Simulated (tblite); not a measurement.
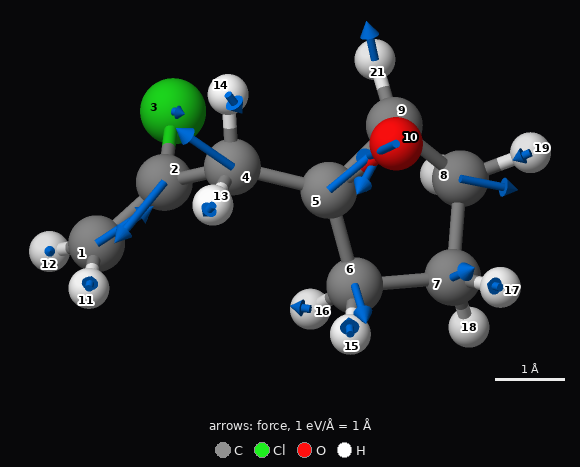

Starting geometry of C₈H₁₁ClO with the computed forces as blue arrows. Style: ball-and-stick. Shown face on.

Theory: GFN2-xTB geometry optimisation, gas phase (tblite 0.8.0). 

### What follows when this structure is relaxed?

It isn't relaxed: the largest force vector, on the O atom, is 1.67 eV/Å. The final displacements have little in common with the starting forces (cosine between the two patterns 0.20). After 47 geometry steps the energy has fallen by 0.155 eV. The Cl atom moves most after the best rigid fit: 0.27 Å. By element the largest moves are Cl 0.27 Å, H 0.14 Å, C 0.07 Å, O 0.05 Å. Near-neighbour distances that change, for instance: C–O 1.440 → 1.404 Å, C–C 1.492 → 1.515 Å, C–C 1.342 → 1.321 Å, C–C 1.486 → 1.466 Å. Among the angles between lasting bonds that change: C–C–C 115.9° → 111.6°, H–C–H 104.3° → 108.4°, O–C–H 120.1° → 116.1°.

The GFN2-xTB geometry optimisation behind this (21 atoms in its input) took 0.47 s of wall time on one thread of Arm Neoverse V1, with a peak memory of 0.18 GiB. The host was shared, so the time is rough.
